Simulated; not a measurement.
## NaVSe3 (model cell, started as cubic perovskite with V in the octahedra): following an unstable mode

Wanted: the energy along a soft mode of NaVSe3 (model cell, started as cubic perovskite with V in the octahedra) and the structure at the end.

Main program and level: unnamed code; DFT PBE, scalar-relativistic, plane waves, PAW.

The structure was built from a prototype and need not be the compound's stable phase.

## Step 1: Set-up

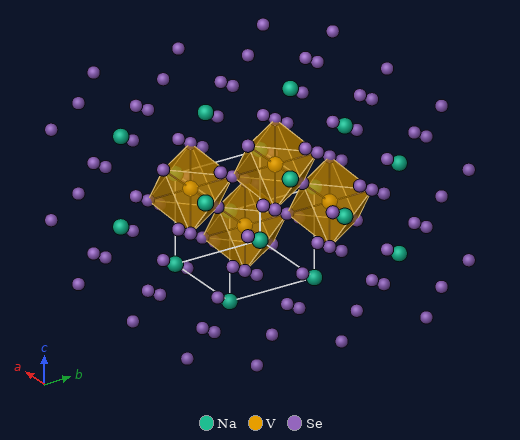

The starting structure, seen from a free direction (sodium teal, vanadium orange, selenium purple). 2×2×1 cells are drawn. Some periodic images of atoms are drawn too.

Coordinates:

```cif
data_structure
_symmetry_space_group_name_H-M 'P 1'
_symmetry_Int_Tables_number 1
_cell_length_a 4.8990
_cell_length_b 4.8990
_cell_length_c 4.8990
_cell_angle_alpha 90.000
_cell_angle_beta 90.000
_cell_angle_gamma 90.000
_cell_volume 117.58
loop_
_atom_site_label
_atom_site_type_symbol
_atom_site_fract_x
_atom_site_fract_y
_atom_site_fract_z
_atom_site_occupancy
Na1 Na 0.00000 0.00000 0.00000 1
V2 V 0.50000 0.50000 0.50000 1
Se3 Se 0.50000 0.50000 0.00000 1
Se4 Se 0.50000 0.00000 0.50000 1
Se5 Se 0.00000 0.50000 0.50000 1
```

## Step 2: Phonons on a q mesh

The cell comes from relaxations at this level that are not shown. Stability and thermal properties need the whole zone. Linear response on a 2×2×2 q mesh gives force constants as far as a supercell of that size would.

The input, input.yaml:

```yaml
crystal:
  lattice:
    - [4.8990130555, 0.0, 0.0]
    - [0.0, 4.8990130555, 0.0]
    - [0.0, 0.0, 4.8990130555]
  atoms:
    - { symbol: Na, position: [0.0, 0.0, 0.0] }
    - { symbol: V, position: [0.5, 0.5, 0.5] }
    - { symbol: Se, position: [0.5, 0.5, 0.0] }
    - { symbol: Se, position: [0.5, 0.0, 0.5] }
    - { symbol: Se, position: [0.0, 0.5, 0.5] }
kpoints:
  mp_grid: { grid: [6, 6, 6] }
hamiltonian:
  xc: pbe
scf:
  occupations: { method: methfessel_paxton, width: 0.15 }
output:
  eigenvalues: true
phonons:
  method: dfpt
  qmesh: [2, 2, 2]
  temperatures: { t_max: 1000, t_step: 50 }
  qpath:
    path:
      - [[0.0, 0.0, 0.0], [0.0, 0.5, 0.0], [0.5, 0.5, 0.0], [0.0, 0.0, 0.0], [0.5, 0.5, 0.5], [0.0, 0.5, 0.0]]
      - [[0.5, 0.5, 0.5], [0.5, 0.5, 0.0]]
    npoints: 10
```

Command:

```console
dft run input.yaml --threads 8 --pin off --max-ram 14336MiB --backend cpu --events-out ev --progress --plain --runs-dir out
```

Numbers of over 12 decimals in the logs are rounded to 6 here.

What it wrote:

```text
Engine: dft, aarch64-unknown-linux-gnu
Pseudopotentials: kind: paw
Pseudopotential: Na, paw, valence charge 9, recommended cutoff 420 eV (normal), Na.paw
Pseudopotential: V, paw, valence charge 13, recommended cutoff 420 eV (normal), V.paw
Pseudopotential: Se, paw, valence charge 16, recommended cutoff 420 eV (normal), Se.paw
Functional definition: PBE
  parameter kappa = 0.804
  parameter beta = 0.066725
  exchange = pbe_x(kappa = kappa, mu = beta*pi^2/3)
  correlation = pbe_c(beta = beta)
Crystal: 5 atoms, lattice volume = 117.578 Å³
Basis set: ecut = 420 eV, 2325 PW (Γ), exchange–correlation on 72×72×72 points (8 copies of the dense FFT grid, shifted against one another)
Bands: 42, of which v1, the nominal top of the filled ones, is band 35 counted from 1 (34 counted from 0)
Symmetry: 48 space group operations
k-points: 20 of 216
Non-local potential: Na, projectors of the file, l = 0: 3, l = 1: 2, l = 2: 1
Non-local potential: V, projectors of the file, l = 0: 3, l = 1: 2, l = 2: 3, l = 3: 1
Non-local potential: Se, projectors of the file, l = 0: 2, l = 1: 2, l = 2: 3, l = 3: 1
PAW form: soft (Blöchl's): semilocal exchange-correlation on the pseudo side does not see the compensation charge
PAW one-centre angular grid: Na, 110 points (default); XC on 64 Gauss nodes
PAW one-centre angular grid: V, 590 points (default); XC on 64 Gauss nodes
PAW one-centre angular grid: Se, 590 points (default); XC on 64 Gauss nodes
Initial density: superposition of atomic densities (neutral atoms: chi_scale 0, normalization atom), corrected by the library's trained network
Initial wavefunctions: pseudopotential atomic-orbital guess
Functional: x = pbe(κ = 0.804, μ = 0.219515), c = pbe(β = 0.066725)
SCF iter   1: F=—  HF=-20808.359878 eV  |F-HF|=—  |Δ(HF+E_count)|=         —  Δρ=5.90e-3  dr2=7.25e-2  ethr=1.77e-3  ⟨swp⟩=5.7  Hψ=2921  notcnv=0
preconditioner: auto → LDOS  [metal: Δε(μ)=0.007 eV  Ē_g=7.420 eV  σ=0.150 eV  W_gap=0.04  n_scr=26 (ndim 8)  ℏωp=16.8 eV  f_vac=0.121  D(μ)=7.97/eV (n_scr^D=80)  β→1.0]
SCF iter   2: F=—  HF=-20808.357994 eV  |F-HF|=—  |Δ(HF+E_count)|=   1.88e-3  S|Δr|=    0.00e0  Δρ=1.95e-3  dr2=5.30e-3  ethr=1.04e-4  ⟨swp⟩=1.1  Hψ=1003  notcnv=0
SCF iter   3: F=—  HF=-20808.358125 eV  |F-HF|=—  |Δ(HF+E_count)|=   1.31e-4  S|Δr|=    0.00e0  Δρ=8.55e-4  dr2=7.70e-4  ethr=7.57e-6  ⟨swp⟩=2.0  Hψ=1139  notcnv=0
SCF iter   4: F=—  HF=-20808.358057 eV  |F-HF|=—  |Δ(HF+E_count)|=   6.80e-5  S|Δr|=    0.00e0  Δρ=1.27e-4  dr2=2.42e-5  ethr=1.10e-6  ⟨swp⟩=1.5  Hψ=856  notcnv=0
SCF iter   5: F=—  HF=-20808.358059 eV  |F-HF|=—  |Δ(HF+E_count)|=   1.84e-6  S|Δr|=    0.00e0  Δρ=4.98e-5  dr2=4.68e-6  ethr=3.46e-8  ⟨swp⟩=2.0  Hψ=1160  notcnv=0
SCF iter   6: F=—  HF=-20808.358061 eV  |F-HF|=—  |Δ(HF+E_count)|=   2.66e-6  S|Δr|=    0.00e0  Δρ=1.55e-5  dr2=5.92e-7  ethr=6.68e-9  ⟨swp⟩=2.1  Hψ=1476  notcnv=0
SCF iter   7: F=—  HF=-20808.358061 eV  |F-HF|=—  |Δ(HF+E_count)|=   1.02e-7  S|Δr|=    0.00e0  Δρ=3.23e-6  dr2=1.25e-8  ethr=8.45e-10  ⟨swp⟩=2.2  Hψ=1549  notcnv=0
SCF iter   8: F=—  HF=-20808.358061 eV  |F-HF|=—  |Δ(HF+E_count)|=   2.41e-9  S|Δr|=    0.00e0  Δρ=3.46e-6  dr2=2.08e-8  ethr=1.79e-11  ⟨swp⟩=2.0  Hψ=1089  notcnv=0
SCF iter   9: F=—  HF=-20808.358061 eV  |F-HF|=—  |Δ(HF+E_count)|=  9.02e-10  S|Δr|=    0.00e0  Δρ=3.43e-7  dr2=2.28e-10  ethr=1.79e-11  ⟨swp⟩=1.3  Hψ=846  notcnv=0
SCF iter  10: F=-20808.358061 eV  HF=-20808.358061 eV  |F-HF|=7.28e-12  |Δ(HF+E_count)|=    0.00e0  S|Δr|=    0.00e0  Δρ=1.40e-8  dr2=1.57e-13  ethr=1.00e-12  ⟨swp⟩=4.5  Hψ=3588  notcnv=0
SCF 1 converged in 10 iterations: F = -20808.358061 eV  dr2 = 1.57e-13
  greatest PAW one-centre occupation: 1.000 electrons in one spin orbital (limit 2), on the Se atom at site 2 (counted from 0), in its partial waves of l = 2
Initial density: read from a saved state, or passed on in memory by an earlier SCF of this step, an earlier step, the calling program or the single point that the run made first
iter 1 solved again at ethr=2.65e-7 eV; its pass at ethr=3.10e-3 eV (dr2=1.86e-4 eV) is discarded
SCF iter   1: F=—  HF=-20808.358066 eV  |F-HF|=—  |Δ(HF+E_count)|=         —  Δρ=5.83e-7  dr2=1.49e-10  ethr=2.65e-7  ⟨swp⟩=3.0  Hψ=4745  notcnv=0
eigensolver tolerance schedule: the retry pair's looser diagonalisation over-reported the residual by 1244441.38 of it (diagonalisation noise at an unbounded share of the residual, at the tolerance the schedule requests for it); recorded, not acted on — ethr = c·dr2/N_el stays at c = 1.0e-1
preconditioner: auto → LDOS  [metal: Δε(μ)=0.005 eV  Ē_g=7.409 eV  σ=0.150 eV  W_gap=0.03  n_scr=26 (ndim 8)  ℏωp=16.8 eV  f_vac=0.119  D(μ)=8.37/eV (n_scr^D=80)  β→1.0]
SCF iter   2: F=—  HF=-20808.358061 eV  |F-HF|=—  |Δ(HF+E_count)|=   4.23e-6  S|Δr|=    0.00e0  Δρ=5.90e-7  dr2=1.61e-10  ethr=1.00e-12  ⟨swp⟩=3.8  Hψ=2293  notcnv=0
SCF iter   3: F=—  HF=-20808.358061 eV  |F-HF|=—  |Δ(HF+E_count)|=  4.73e-11  S|Δr|=    0.00e0  Δρ=3.08e-7  dr2=3.72e-11  ethr=1.00e-12  ⟨swp⟩=2.0  Hψ=1483  notcnv=0
SCF iter   4: F=—  HF=-20808.358061 eV  |F-HF|=—  |Δ(HF+E_count)|=    0.00e0  S|Δr|=    0.00e0  Δρ=2.27e-7  dr2=2.10e-11  ethr=1.00e-12  ⟨swp⟩=1.0  Hψ=840  notcnv=0
SCF iter   5: F=-20808.358061 eV  HF=-20808.358061 eV  |F-HF|=7.28e-12  |Δ(HF+E_count)|=  3.64e-12  S|Δr|=    0.00e0  Δρ=1.30e-7  dr2=7.31e-12  ethr=1.00e-12  ⟨swp⟩=1.2  Hψ=1790  notcnv=0
SCF 2 converged in 5 iterations: F = -20808.358061 eV  dr2 = 7.31e-12
  greatest PAW one-centre occupation: 1.000 electrons in one spin orbital (limit 2), on the Se atom at site 4 (counted from 0), in its partial waves of l = 2
phonons: the bands overlap, so this run is a metal and interpolates without the dipole-dipole term. If the crystal is really an insulator or semiconductor, its LO-TO splitting is missing
NSCF: frozen V_eff on 20 k-points
WARN: eigensolver did not converge in 2 slots of this pass, the one above among them; of largest residual over every band (k=4): 1 band(s) unlocked (lowest unlocked band 41, counted from 0; max residual 2.67e-4 eV among the unlocked bands, 2.67e-4 eV over every band); of lowest unlocked band (k=4): band 41
NSCF: frozen V_eff on 64 k-points
DFPT response loops at q = (0, 0, 0) (fractional): preconditioner auto → Kerker (q_TF=auto, 2.502 Å⁻¹) (partly filled bands, converged f_vac=0.119); β = 1.00, the filter's whole step (`scf.mixing.beta` (0.50) is not read by the response loops under this deck's `scf.mixing.preconditioner`; to damp them name `kerker` or `kerker_dos`, under which they read `scf.mixing.beta`, and type it under 1.00, their step now; both keys bind the ground state too); Broyden in place of MSR1
NSCF: frozen V_eff on 128 k-points
DFPT response loops at q = (0, 0, -0.5) (fractional): mixed as the last ones told, above
NSCF: frozen V_eff on 128 k-points
DFPT response loops at q = (0, -0.5, -0.5) (fractional): mixed as the last ones told, above
NSCF: frozen V_eff on 128 k-points
DFPT response loops at q = (-0.5, -0.5, -0.5) (fractional): mixed as the last ones told, above
SCF converged after 10 iterations
Stability not checked: this state was not tested for a lower state beside it, because cold or Methfessel-Paxton smearing, or corrected tetrahedra, fill the levels in a way that the test cannot read (fill_not_monotonic; see scf.lower_state_search)
Free energy (F): -20808.358061 eV
Harris-Foulkes:  -20808.358061 eV  (|F-HF|=7.28e-12)
Internal energy: -20808.341253 eV  (E = F + TS)
E sigma→0 (E₀):  -20808.353859 eV
Entropy (-TS):   -0.016808 eV (-3.362 meV/atom)
Fermi energy:    7.540076 eV
Step filling:    the computed levels leave a gap of 0.0032 eV = 0.0 smearing widths at the electron count; against every level under it full and every level over it empty, smearing changes F+E_penalty+E_count by -11.479 meV and its σ→0 estimate by -7.277 meV
--- Per-component energies (eV) ---
  E_band       = -1637.040991
  E_kinetic    = 811.806228
  E_local      = -10477.733814  (includes V_loc(G=0)·N_el)
  E_nonlocal   = -1718.919403
  E_hartree    = 4918.267677
  E_xc         = -481.589583
  E_vxc        = -509.343876  (∫ρ·V_xc dr)
  E_paw        = -7108.908111  (= ΣΔE_a)
  E_vpaw       = 420.616005  (= ΣTr[D̂ρ^β])
  E_aug_tail   = -0.001485  (compensation charges beyond the density's cutoff)
  E_ewald      = -6751.262762
  E_smearing   = -0.016808  (= −TS)
  E_closure    = -0.000000  (closes the sum)
  Σ components = -20808.358061   (vs F -20808.358061, Δ=0.00e0)
--- Band table (eV; the first three rows and the last of 20) ---
  k-point 0: bands = [... 31 lower, 6.4845, 6.6704, 6.6704, 6.6704, 7.3001, 7.3001, 7.3001, 7.7458, ... 3 higher]
  k-point 1: bands = [... 31 lower, 6.2824, 6.3174, 6.6768, 6.9563, 6.9563, 7.6627, 7.6627, 7.7518, ... 3 higher]
  k-point 2: bands = [... 31 lower, 5.2188, 6.0232, 6.6896, 7.0219, 7.0219, 7.7597, 8.1725, 8.1725, ... 3 higher]
  k-point 19: bands = [... 31 lower, 3.7513, 8.0645, 8.0645, 8.0645, 8.1941, 8.1941, 8.1941, 9.7299, ... 3 higher]
--- Phonons (Γ-DFPT): 4 representative perturbations + reference (Σ response iterations 12) ---
  ASR residual: 3.770e-5 → 0.000e0 eV/Å²; symmetrization residual: 6.735e-6 eV/Å²
  ASR residual per site (eV/Å²): 3.77e-5 9.28e-6 1.64e-5 1.64e-5 1.64e-5
  Γ frequencies (cm⁻¹): -143.71 -143.71 -143.71 -26.97 -26.97 -26.97 0.00 0.00 0.00 34.50 34.50 34.50 198.53 198.53 198.53
--- Phonons (arbitrary-q DFPT): 4 irreducible q on the 2×2×2 mesh ---
  q = [0.0000, 0.0000, 0.0000] (star 1, of the zone-centre solve; hermiticity 1.65e-6, symmetrization 1.32e-11): -143.71 -143.71 -143.71 -26.97 -26.97 -26.97 -0.00 0.00 0.00 34.50 34.50 34.50 198.53 198.53 198.53
  q = [0.0000, 0.0000, -0.5000] (star 3, 9 solved perturbations in 504 linear systems a pass and spin channel, the states on 64 of 216 k-point pairs; hermiticity 7.55e-7, symmetrization 2.91e-12): -128.80 -128.80 -11.34 -11.34 31.97 33.17 33.17 40.44 45.11 77.75 77.75 110.09 190.09 190.09 204.56
  q = [0.0000, -0.5000, -0.5000] (star 3, 9 solved perturbations in 504 linear systems a pass and spin channel, the states on 64 of 216 k-point pairs; hermiticity 7.03e-7, symmetrization 2.96e-12): -107.17 -69.47 -61.59 -50.03 -50.03 33.61 45.83 45.83 78.09 78.09 120.90 129.73 129.73 180.91 227.83
  q = [-0.5000, -0.5000, -0.5000] (star 1, 4 solved perturbations in 184 linear systems a pass and spin channel, the states on 64 of 216 k-point pairs; hermiticity 2.88e-7, symmetrization 1.14e-11): -146.43 -146.43 -60.73 -60.73 -60.73 39.29 39.29 39.29 117.06 117.06 117.06 122.19 122.19 122.19 249.25
  sum rule: each row above includes the acoustic sum rule's correction from the zone centre's row sums; it moved no ω² by more than (0.67 cm⁻¹)²
  mesh force constants: q→R imaginary residual 3.98e-18; ASR residual 3.770e-5 → 0.000e0 eV/Å²; symmetrization residual 9.770e-15 eV/Å²
  interpolated dispersion: 62 rows × 15 modes
  density of states and harmonic sums: on the 14×14×14 q-mesh, interpolated from the force constants of a 2×2×2 supercell (no non-analytic term)
  largest difference from the sums on the solved wave vectors: F 5.02e-2 eV, S 7.97e-5 and C_V 2.92e-5 eV/K
  zero-point energy: 0.060153 eV/cell   skipped modes (ω ≤ 0): 655, of them read as no rigid motion or as one in doubt: 652 (5.464e0 modes/cell left out, lowest -146.43 cm⁻¹)   left out of the sums: 3.64e-1 of the cell's modes: C_V's classical limit lies that fraction below 3 k_B per atom; for a crystal, a wire or a layer, F and S can be off by more, and a phonons.interpolated_qmesh denser along its periods is the remedy for the sampling
```

Elapsed: 6.6 min, on 8 threads of Arm Neoverse N1, shared host; peak memory 1.4 GiB.

In the SCF lines HF is the Harris–Foulkes energy and dr2 the Hartree energy of the density residual, in eV; the loop may stop once dr2 is under the threshold and the program's other checks hold. Hψ counts applications of the Hamiltonian.

This run has no spin polarisation, although V can carry a moment.

Numbers from this step:

- volume per atom: 23.52 Å³
- gap on the k-mesh: 0 eV
- sum-rule residual before enforcement: 3.77e-5 eV/Å²
- lowest frequency on the path: -146.4 cm⁻¹
- point group: m-3m
- highest frequency on the path or at a solved wavevector: 249.6 cm⁻¹
- highest optical mode at the zone centre (no LO-TO term): 198.5 cm⁻¹
- lowest optical zone-centre mode: -143.7 cm⁻¹
- lowest mode on the q mesh (acoustic modes at Γ apart): -146.4 cm⁻¹

Frequencies (cm⁻¹) solved at each irreducible wavevector; negative means imaginary. Frequencies by wavevector, by row:

```tsv
q in reciprocal lattice units	star	mode 1	mode 2	mode 3	mode 4	mode 13	mode 14	mode 15
0 0 0	1	-143.7	-143.7	-143.7	-27	198.5	198.5	198.5
0 0 -0.5	3	-128.8	-128.8	-11.3	-11.3	190.1	190.1	204.6
0 -0.5 -0.5	3	-107.2	-69.5	-61.6	-50	129.7	180.9	227.8
-0.5 -0.5 -0.5	1	-146.4	-146.4	-60.7	-60.7	122.2	122.2	249.2
```

Interpolated from a 2×2×2 q mesh. The phonon branches at the labelled points (cm⁻¹):

```tsv
point	branch 1	branch 2	branch 3	branch 4	branch 12	branch 13	branch 14	branch 15
Γ	-144	-144	-144	-27	34	198	198	198
X	-129	-129	-11	-11	110	190	190	205
M	-107	-70	-62	-50	130	130	181	228
Γ	-144	-144	-144	-27	34	198	198	198
R	-146	-146	-61	-61	122	122	122	249
X	-129	-129	-11	-11	110	190	190	205
jump to R	-146	-146	-61	-61	122	122	122	249
M	-107	-70	-62	-50	130	130	181	228
```

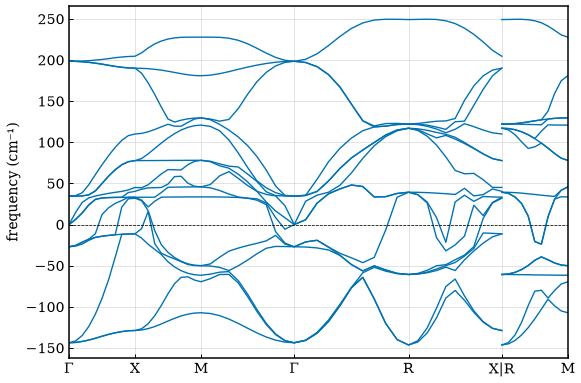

Phonon branches along the path.

Symmetry leaves 4 wavevectors to solve. The lowest mode among them, the acoustic zeros apart, lies at q = (-0.5, -0.5, -0.5) and is imaginary, 146.4i cm⁻¹, so the energy falls along it.

## Step 3: The mode frozen in, largest atomic shift 0 Å

The mode followed lies at q = (-0.5, -0.5, -0.5) with frequency 146.4i cm⁻¹ and is 2-fold degenerate, the softest among the wavevectors solved. At small amplitude the distorted cell has space group no. 140 by a symmetry search on the positions. The undistorted cell that holds it gives the zero of energy on the same k mesh.

System of this step: NaVSe3 (model cell, started as cubic perovskite with V in the octahedra). Symmetry: Pm-3m, No. 221, cubic system. Conventional cell: a = 4.899 Å, b = 4.899 Å, c = 4.899 Å, α = 90.00°, β = 90.00°, γ = 90.00°. Na has 12 Se at 3.46 Å nearest. Nearest to V lie 6 Se at 2.45 Å. Nearest to Se lie 2 V at 2.45 Å and 4 Na at 3.46 Å. Farther neighbours and most contacts between anions are not listed.

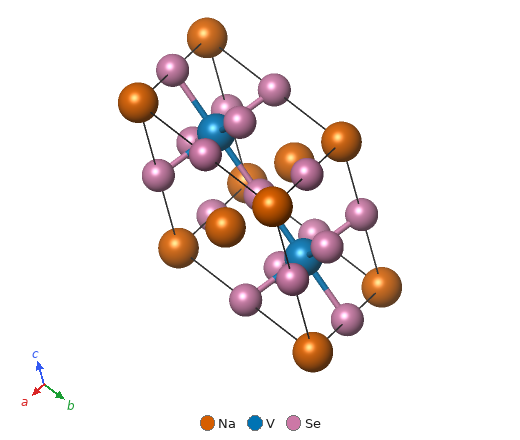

The cell of this step (sodium orange, vanadium blue, selenium pink). Some periodic images of atoms are drawn too.

The input, input.yaml:

```yaml
crystal:
  lattice:
    - [4.8990130555, 4.8990130555, 0.0]
    - [4.8990130555, 0.0, 4.8990130555]
    - [4.8990130555, 0.0, -4.8990130555]
  atoms:
    - { symbol: Na, position: [0.0, 0.0, 1.0] }
    - { symbol: Na, position: [0.0, 0.5, 0.5] }
    - { symbol: V, position: [0.5, 0.25, 0.75] }
    - { symbol: V, position: [0.5, 0.75, 0.25] }
    - { symbol: Se, position: [0.5, 0.5, 0.5] }
    - { symbol: Se, position: [0.5, 0.0, 0.0] }
    - { symbol: Se, position: [0.0, 0.5, 0.0] }
    - { symbol: Se, position: [0.0, 0.0, 0.5] }
    - { symbol: Se, position: [0.5, 0.5, 0.0] }
    - { symbol: Se, position: [0.5, 0.0, 0.5] }
kpoints:
  mp_grid: { grid: [6, 6, 6] }
hamiltonian:
  xc: pbe
scf:
  occupations: { method: methfessel_paxton, width: 0.15 }
output:
  forces: true
  stress: true
  eigenvalues: true
```

What it wrote:

```text
[...]
Crystal: 10 atoms, lattice volume = 235.156 Å³
Basis set: ecut = 420 eV, 4645 PW (Γ), exchange–correlation on 96×96×96 points (8 copies of the dense FFT grid, shifted against one another)
Bands: 84, of which v1, the nominal top of the filled ones, is band 70 counted from 1 (69 counted from 0)
Symmetry: 96 space group operations
[...]
k-points: 16 of 216
[...]
k-point 0: bands = [... 66 lower, 6.6809, 7.3015, 7.3015, 7.3015, 7.7555, 7.7555, 8.0617, 8.0617, ... 10 higher]
  k-point 1: bands = [... 66 lower, 6.8582, 7.2158, 7.2158, 7.3138, 7.8075, 7.8075, 7.9215, 8.1128, ... 10 higher]
  k-point 2: bands = [... 66 lower, 6.8029, 7.2526, 7.2526, 7.4495, 7.5740, 7.5895, 7.5895, 7.9060, ... 10 higher]
  k-point 15: bands = [... 66 lower, 6.0328, 6.3675, 6.4993, 7.5431, 7.6579, 8.1407, 8.1591, 8.2002, ... 10 higher]
[key lines of the parts left out:]
SCF converged after 7 iterations
Free energy (F): -41616.869163 eV
Fermi energy:    7.545768 eV
P = ⅓ Tr σ = -0.1606 GPa (-1.606 kbar)
```

Run time: 5.3 s. Hardware: 8 threads; peak memory 1.2 GiB; 34 s of CPU time.

Numbers from this step:

```
pressure                         : -0.1606 GPa
energy from the undistorted cell : 0 meV/atom
```

The run ends at a pressure of -0.16 GPa.

## Step 4: The mode frozen in, largest atomic shift 0.08 Å

The atoms are moved along the unstable eigenvector, the largest shift by 0.08 Å, with the cell fixed.

Edit input.yaml of step 3 so:

```diff
@@ -12,6 +12,6 @@
     - { symbol: Se, position: [0.5, 0.0, 0.0] }
-    - { symbol: Se, position: [0.0, 0.5, 0.0] }
-    - { symbol: Se, position: [0.0, 0.0, 0.5] }
-    - { symbol: Se, position: [0.5, 0.5, 0.0] }
-    - { symbol: Se, position: [0.5, 0.0, 0.5] }
+    - { symbol: Se, position: [-0.0163298197, 0.5081649099, 0.0081649099] }
+    - { symbol: Se, position: [0.0163298197, -0.0081649099, 0.4918350901] }
+    - { symbol: Se, position: [0.5, 0.4918350901, -0.0081649099] }
+    - { symbol: Se, position: [0.5, 0.0081649099, 0.5081649099] }
 kpoints:
```

What it wrote:

```text
[...]
Crystal: 10 atoms, lattice volume = 235.156 Å³
Basis set: ecut = 420 eV, 4645 PW (Γ), exchange–correlation on 96×96×96 points (8 copies of the dense FFT grid, shifted against one another)
Bands: 84, of which v1, the nominal top of the filled ones, is band 70 counted from 1 (69 counted from 0)
Symmetry: 16 space group operations
[...]
k-points: 30 of 216
[...]
k-point 0: bands = [... 66 lower, 6.6647, 7.3079, 7.3079, 7.3203, 7.7417, 7.7612, 8.0949, 8.0949, ... 10 higher]
  k-point 1: bands = [... 66 lower, 6.8666, 7.1530, 7.1931, 7.2887, 7.8538, 7.8839, 7.9841, 8.1171, ... 10 higher]
  k-point 2: bands = [... 66 lower, 6.7916, 7.1346, 7.2417, 7.4492, 7.5518, 7.6303, 7.7538, 7.9181, ... 10 higher]
  k-point 29: bands = [... 66 lower, 6.0396, 6.3774, 6.5118, 7.5186, 7.7022, 8.1337, 8.1754, 8.2016, ... 10 higher]
[key lines of the parts left out:]
SCF converged after 7 iterations
Free energy (F): -41616.879008 eV
Fermi energy:    7.564459 eV
P = ⅓ Tr σ = 0.2296 GPa (2.296 kbar)
```

Elapsed: 8.9 s, on 8 threads; peak memory 1.3 GiB; 62 s of CPU time.

This step gave:

```yaml
pressure: 0.2296 GPa
energy_from_the_undistorted_cell: -1.336 meV/atom
```

The energy, extrapolated to zero smearing, is -1.34 meV/atom against the undistorted cell.

The run ends at a pressure of 0.23 GPa, with forces up to 0.066 eV/Å.

(Continued in part 2 of 2.)

[Logs are printed without paths, hosts, clocks, repeated set-up lines and the standing remarks that a program may print on its own settings, such as how far it seeks lower states.]

[Hosts, paths, dates, database ids (printed as entryN), source tags and the programs' standing remarks are cut or masked in the printed files.]
